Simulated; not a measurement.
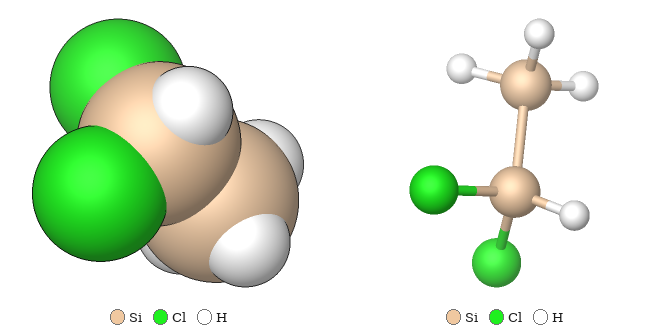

The picture comes from a calculation with the program.

The same structure drawn twice, from different directions.

Description:

It has 8 atoms: 2 chlorine, 4 hydrogen and 2 silicon (Cl₂H₄Si₂). Coordination: 2 Si tetrahedral.

Run time: the PBE0-D4/def2-TZVP relaxation behind this (8 atoms in its input) took 16 s of wall time on 4 threads of Arm Neoverse N1. The host was shared with other jobs. The program was a development build.
